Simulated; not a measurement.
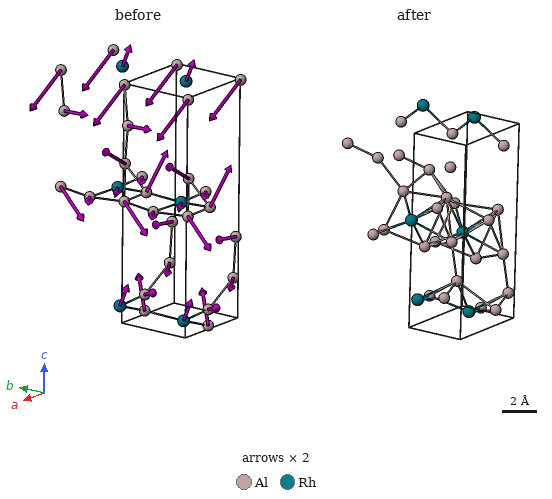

The structure of a crystal of Al5Rh (a generated structure, set up in P1) (coarse preliminary run) before (left) and after (right) a relaxation, at one scale. The purple arrows give the displacements (the part carried along by the change of the cell is left out), magnified 2 times.

The picture is a ball-and-stick view of the cell of the calculation, repeated 1 × 2 × 1 with one cell outlined, seen from a free direction.

These are results of an electronic-structure code, DFT PBE, scalar-relativistic, plane waves, PAW, not measurements. Set-up: plane-wave cutoff 420 eV; k-point mesh 4 × 4 × 2; occupations gaussian; smearing width 0.2 eV; no spin polarisation; cell and atoms relaxed; force threshold 0.025 eV/Å; at most 60 steps.

**What changed between the two?**

The run was cut off at its time limit before the relaxation converged, so the last structure is only a point on the way. The energy falls by 1043 meV per atom in 18 geometry steps. Largest force component: 3.5 eV/Å at the start, 0.36 eV/Å at the end. Pressure: 0.97 GPa at the start and −0.33 GPa at the end. An Al atom moves most relative to the cell: 1.80 Å roughly along [3 0 −1]. By element the largest moves are Al 1.80 Å, Rh 0.76 Å. Cell: a 5.104 → 5.040 Å (−1.3 %), b 4.979 → 3.934 Å (−21.0 %), c 15.104 → 12.130 Å (−19.7 %), α 90.7° → 89.7°, β 90.9° → 94.8°, γ 91.3° → 88.3°. Volume −37.6 %. Some distances before and after: Al–Al 5.410 → 2.506 Å, Al–Al 5.899 → 3.067 Å, Al–Al 5.266 → 2.620 Å, Al–Al 5.270 → 3.062 Å. New near contacts form: Al–Al (5.27 → 2.62 Å), Al–Al (5.41 → 2.51 Å), Al–Rh (3.31 → 2.50 Å), Al–Rh (3.45 → 2.48 Å). Near contacts open: Al–Al (2.34 → 3.57 Å), Al–Al (2.45 → 4.27 Å). Among the angles between lasting bonds that change: Al–Al–Al 176.8° → 88.9°, Al–Rh–Al 169.9° → 94.3°, Rh–Al–Rh 169.9° → 94.3°. The space group stays P1 (No. 1).

The PBE cell relaxation behind this (12 atoms in its input) was stopped at its time limit after 9.6 min of wall time on one thread of Intel Xeon at 2.7 GHz, with a peak memory of 0.65 GiB. The command was `dft run input.yaml --threads 1 --pin off --max-ram 2560MiB --backend cpu --events-out ev --progress --plain --runs-dir out`. The host was shared, and the program was a development build.
